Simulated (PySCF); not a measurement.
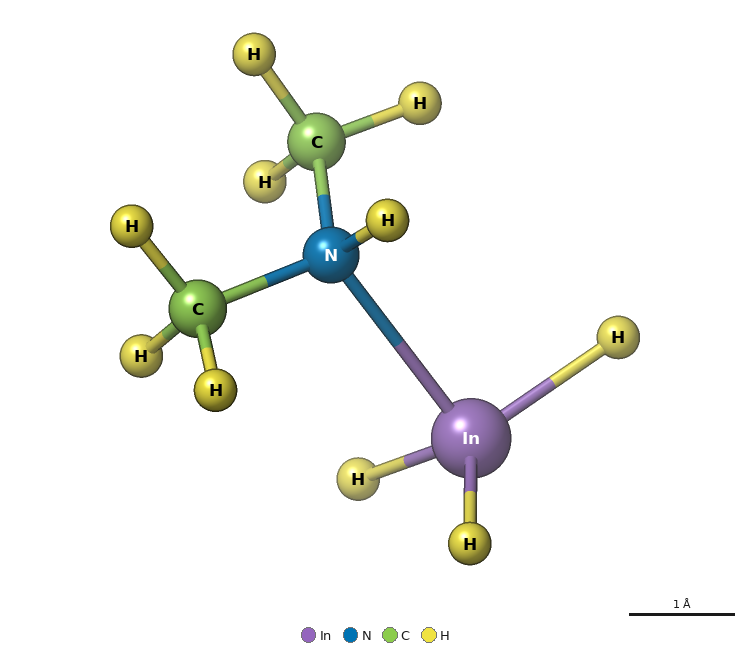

Distant atoms are faded towards the background colour. Computed geometry: PBE0-D3(BJ)/def2-SVP optimisation. No frequency run is at hand to confirm it as a minimum. Masses are those of the most abundant isotopes; constants are for the rigid equilibrium geometry.

Classify the rotor and give the rotational constants (cm⁻¹).

Answer. An asymmetric top (Cs): A = 0.250, B = 0.0617, C = 0.0533 cm⁻¹. Ray's parameter κ is −0.91, close to the prolate limit.

The PBE0-D3(BJ)/def2-SVP geometry optimisation behind this (14 atoms in its input) took 52 s on one thread of Arm Neoverse V1, with a peak memory of 0.48 GiB. The host was shared, so the time is rough.
